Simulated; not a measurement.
# Electron bands of honeycomb ZnO 4 layers

Honeycomb ZnO 4 layers, a = 3.371 Å in the plane. The plot shows bands calculated with the PBE functional (a plane-wave cutoff of 420 eV and 18 × 18 × 1 k-points). Zero is the top of the valence band.

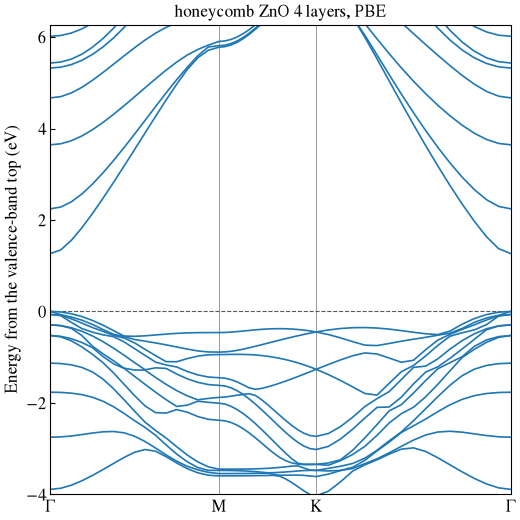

Both band edges lie at Γ on this path. The gap is 1.26 eV and direct on this path, to within 0.01 eV. Gaps from PBE tend to fall short of measured ones, often by a third or more.

Run time: 22 s on 4 threads of Intel Xeon Platinum 8488C (Sapphire Rapids), shared host (SCF, bands and DOS, PBE-D3(BJ), ZnO, 8 atoms, k-mesh 18×18×1, cutoff 420 eV).
